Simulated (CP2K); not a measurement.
**PBE/DZVP-MOLOPT-SR-GTH (core potential) run of C2H4AlCl (SMILES C=[CH][AlH][Cl])**

Aim: the energy change on altering one bond length of C2H4AlCl at PBE/DZVP-MOLOPT-SR-GTH (core potential), from 2 runs. 

The calculation is run with CP2K 2026.2.

1 further run of the same task is left out (set aside as unsound or not needed). Runs told in other sessions of the task aren't counted.

## Step 1: The system as given

The species is C2H4AlCl (8 atoms), meant as a singlet with charge 0. As SMILES, `C=[CH][AlH][Cl]`. The coordinates come from a PBE0-D4/def2-TZVP relaxation. This is one conformer, not always the lowest.

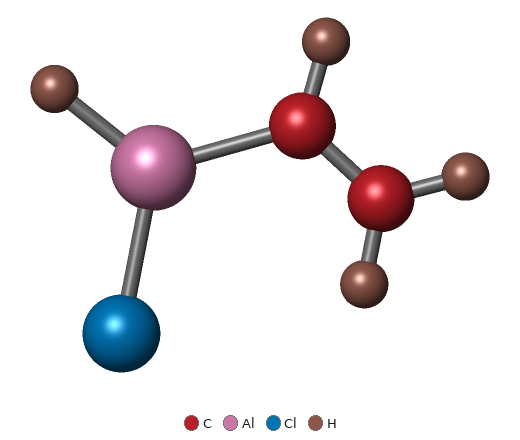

The structure, seen from a chosen angle (carbon red, aluminium pink, chlorine blue, hydrogen brown).

## Step 2: A single-point energy at PBE/DZVP-MOLOPT-SR-GTH (core potential)

Contents of run.inp:

```
&FORCE_EVAL
    METHOD QS
    &DFT
        BASIS_SET_FILE_NAME BASIS_MOLOPT
        POTENTIAL_FILE_NAME GTH_POTENTIALS
        CHARGE 0
        MULTIPLICITY 1
        &QS
            METHOD GPW
            EPS_DEFAULT 1.0E-10
        &END
        &MGRID
            CUTOFF 400
            REL_CUTOFF 50
            NGRIDS 4
        &END
        # no periodic images
        &POISSON
            PERIODIC NONE
            POISSON_SOLVER MULTIPOLE
        &END
        # SCF settings
        &SCF
            SCF_GUESS ATOMIC
            EPS_SCF 1.0E-06
            MAX_SCF 50
            &OT ON
                MINIMIZER DIIS
                PRECONDITIONER FULL_ALL
            &END
            &OUTER_SCF
                EPS_SCF 1.0E-06
                MAX_SCF 10
            &END
        &END
        # functional
        &XC
            &XC_FUNCTIONAL PBE
            &END
        &END
        &PRINT
            &MOMENTS
                PERIODIC F
                REFERENCE COM
                MAX_MOMENT 1
            &END
            &MO_CUBES
                NLUMO 1
                NHOMO -1
                WRITE_CUBE F
            &END
            &HIRSHFELD OFF
            &END
        &END
    &END
    # atoms, cell and kinds
    &SUBSYS
        # box in angstrom
        &CELL
            ABC [angstrom] 9.5 11.9 9
            PERIODIC NONE
        &END
        &COORD
            UNIT bohr
            C     -0.6812463     2.4638249    -0.5869489
            C      0.8609592     0.9049898     0.6619711
            Al     0.5283674    -2.7161034     0.4019447
            Cl    -2.3889918    -4.0744385    -1.9330009
            H     -2.1849013     1.7580122    -1.7971295
            H     -0.5230762     4.5107763    -0.4660065
            H      2.3183160     1.7687837     1.8345461
            H      2.2446167    -4.7239374     1.7793661
        &END
        &TOPOLOGY
            &CENTER_COORDINATES
            &END
        &END
        &KIND C
            BASIS_SET DZVP-MOLOPT-SR-GTH-q4
            POTENTIAL GTH-PBE-q4
        &END
        &KIND Al
            BASIS_SET DZVP-MOLOPT-SR-GTH-q3
            POTENTIAL GTH-PBE-q3
        &END
        &KIND Cl
            BASIS_SET DZVP-MOLOPT-SR-GTH-q7
            POTENTIAL GTH-PBE-q7
        &END
        &KIND H
            BASIS_SET DZVP-MOLOPT-SR-GTH-q1
            POTENTIAL GTH-PBE-q1
        &END
    &END
&END

&GLOBAL
    PROJECT run
    RUN_TYPE ENERGY
    PRINT_LEVEL MEDIUM
&END
```

Launch:

```
$ OMP_NUM_THREADS=1 cp2k.psmp -i run.inp > run.out 2>&1
```

Output, shortened:

```text
CP2K| version string:                                       CP2K version 2026.2
[...]
 GLOBAL| Method name                                                        CP2K
[...]
 GLOBAL| Run type                                                         ENERGY
[...]
 DFT| Spin restricted Kohn-Sham (RKS) calculation                            RKS
 DFT| Multiplicity                                                             1
[...]
 DFT| Charge                                                                   0
[...]
 FUNCTIONAL| PBE:
 QS| Method:                                                                 GPW
[...]
 QS| Density cutoff [a.u.]:                                                200.0
[...]
 QS| Relative density cutoff [a.u.]:                                        25.0
[...]
                             - Atoms:                                          8
[...]
                             - Spherical basis functions:                     72
[...]
 Number of electrons:                                                         22
[...]
     1 OT DIIS     0.15E+00    2.0     0.21927787       -28.4843100015 -2.85E+01
[...]
    48 OT DIIS     0.15E+00    2.1     0.00000092       -30.7896170786 -5.77E-11
  *** SCF run converged in    48 steps ***
[...]
  Overlap energy of the core charge distribution:               0.00000183068022
  Self energy of the core charge distribution:                -71.66757532185147
  Core Hamiltonian energy:                                     19.23278877817694
  Hartree energy:                                              30.21346647791334
  Exchange-correlation energy:                                 -8.56829884355181
  Total energy:                                               -30.78961707863279
[...]
                     Mulliken Population Analysis
 #  Atom  Element  Kind  Atomic population                           Net charge
       1     C        1          4.099395                             -0.099395
       2     C        1          4.160636                             -0.160636
       3     Al       2          2.695260                              0.304740
       4     Cl       3          7.292554                             -0.292554
       5     H        4          0.944495                              0.055505
       6     H        4          0.938942                              0.061058
       7     H        4          0.940409                              0.059591
       8     H        4          0.928309                              0.071691
 # Total charge                             22.000000                 -0.000000
[...]
  Dipole moment [Debye]
    X=  0.9258716E+00 Y=  0.1344540E+01 Z=  0.7437793E+00  Total=      1.7939438
[...]
 HOMO - LUMO gap [eV] :    4.491332
 ENERGY| Total FORCE_EVAL ( QS ) energy [hartree]            -30.789617078632787
[...]
```

Wall time 1.8 min (1 thread of Intel Xeon Platinum 8259CL at 2.50GHz (Skylake/Cascade Lake), shared host); peak memory 0.89 GiB.

## Step 3: The distorted shape

Contents of mol.inp:

```
&FORCE_EVAL
    METHOD QUICKSTEP
    &DFT
        BASIS_SET_FILE_NAME BASIS_MOLOPT
        POTENTIAL_FILE_NAME GTH_POTENTIALS
        CHARGE 0
        MULTIPLICITY 1
        &QS
            METHOD GPW
            EPS_DEFAULT 1.0E-10
        &END
        &MGRID
            CUTOFF 400
            REL_CUTOFF 50
            NGRIDS 4
        &END
        &POISSON
            PERIODIC NONE
            POISSON_SOLVER MULTIPOLE
        &END
        &SCF
            SCF_GUESS ATOMIC
            EPS_SCF 1.0E-06
            MAX_SCF 150
            ADDED_MOS 5
            &DIAGONALIZATION
                ALGORITHM STANDARD
            &END
            &MIXING
                METHOD PULAY_MIXING
                ALPHA 0.4
                NBUFFER 8
            &END
        &END
        &XC
            &XC_FUNCTIONAL PBE
            &END
        &END
        &PRINT
            &MOMENTS
                PERIODIC F
                REFERENCE COM
                MAX_MOMENT 1
            &END
            &MO ON
                ENERGIES T
                OCCUPATION_NUMBERS T
                NDIGITS 6
                &EACH
                    QS_SCF 0
                &END
                ADD_LAST NUMERIC
            &END
            &HIRSHFELD OFF
            &END
        &END
    &END
    &SUBSYS
        &CELL
            ABC [angstrom] 10.4 11.9 9.7
            PERIODIC NONE
        &END
        &COORD
            SCALED T
            C    0.42264284   0.61430252   0.43228397
            C    0.50111399   0.54498319   0.50041799
            Al   0.48419091   0.38395798   0.48623242
            Cl   0.33574861   0.32355462   0.35885098
            H    0.34613322   0.58291597   0.36626335
            H    0.43069091   0.70532773   0.43888191
            H    0.66425139   0.62948849   0.64114902
            H    0.57151784   0.29467227   0.56137675
        &END
        &KIND C
            BASIS_SET DZVP-MOLOPT-SR-GTH-q4
            POTENTIAL GTH-PBE-q4
        &END
        &KIND Al
            BASIS_SET DZVP-MOLOPT-SR-GTH-q3
            POTENTIAL GTH-PBE-q3
        &END
        &KIND Cl
            BASIS_SET DZVP-MOLOPT-SR-GTH-q7
            POTENTIAL GTH-PBE-q7
        &END
        &KIND H
            BASIS_SET DZVP-MOLOPT-SR-GTH-q1
            POTENTIAL GTH-PBE-q1
        &END
    &END
&END
&GLOBAL
    PROJECT_NAME mol
    RUN_TYPE ENERGY
    PRINT_LEVEL MEDIUM
&END
```

Launch:

```
$ OMP_NUM_THREADS=1 cp2k.psmp -i mol.inp -o mol.out
```

Output, shortened:

```text
CP2K| version string:                                       CP2K version 2026.2
[...]
 GLOBAL| Method name                                                        CP2K
[...]
 GLOBAL| Run type                                                         ENERGY
[...]
 DFT| Spin restricted Kohn-Sham (RKS) calculation                            RKS
 DFT| Multiplicity                                                             1
[...]
 DFT| Charge                                                                   0
[...]
 FUNCTIONAL| PBE:
 QS| Method:                                                                 GPW
[...]
 QS| Density cutoff [a.u.]:                                                200.0
[...]
 QS| Relative density cutoff [a.u.]:                                        25.0
[...]
                             - Atoms:                                          8
[...]
                             - Spherical basis functions:                     72
[...]
 Number of electrons:                                                         22
[...]
     1 NoMix/Diag. 0.40E+00    2.2     1.01843541       -29.9051983762 -2.99E+01
[...]
    19 Pulay/Diag. 0.40E+00    2.8     0.00000055       -30.5971120936  4.27E-07
  *** SCF run converged in    19 steps ***
[...]
  Overlap energy of the core charge distribution:               0.00000152001155
  Self energy of the core charge distribution:                -71.66757532185147
  Core Hamiltonian energy:                                     19.01285423826614
  Hartree energy:                                              30.47736149562959
  Exchange-correlation energy:                                 -8.41975402566235
  Total energy:                                               -30.59711209360654
[...]
  Dipole moment [Debye]
    X=  0.8907550E+00 Y=  0.1515023E+01 Z=  0.7133644E+00  Total=      1.8967415
 ENERGY| Total FORCE_EVAL ( QS ) energy [hartree]            -30.597112093606540
[...]
```

It took 54 s on 1 thread of Intel Xeon Platinum 8259CL at 2.50GHz (Skylake/Cascade Lake), shared host; peak memory 1.5 GiB.

## Step 4: Summary of results

At PBE/DZVP-MOLOPT-SR-GTH (core potential):

```
                                                         quantity         value
                                        first shape: total energy  -30.78962 Eh
                                       first shape: dipole moment        1.79 D
                                         first shape: HOMO energy      -6.84 eV
                                         first shape: LUMO energy      -2.34 eV
                                       first shape: HOMO–LUMO gap       4.49 eV
                                    distorted shape: total energy  -30.59711 Eh
                                   distorted shape: dipole moment        1.90 D
                                     distorted shape: HOMO energy      -5.41 eV
                                     distorted shape: LUMO energy      -3.08 eV
                                   distorted shape: HOMO–LUMO gap       2.33 eV
energy change with the C2–H7 bond stretched from 1.090 to 2.399 Å      5.238 eV
```

**Reading.** With the C2–H7 bond stretched from 1.090 to 2.399 Å the energy rises by 5.24 eV (505 kJ/mol). The first shape isn't relaxed at this level, so the change isn't measured from a minimum. A restricted reference can't describe the breaking bond well at this length.
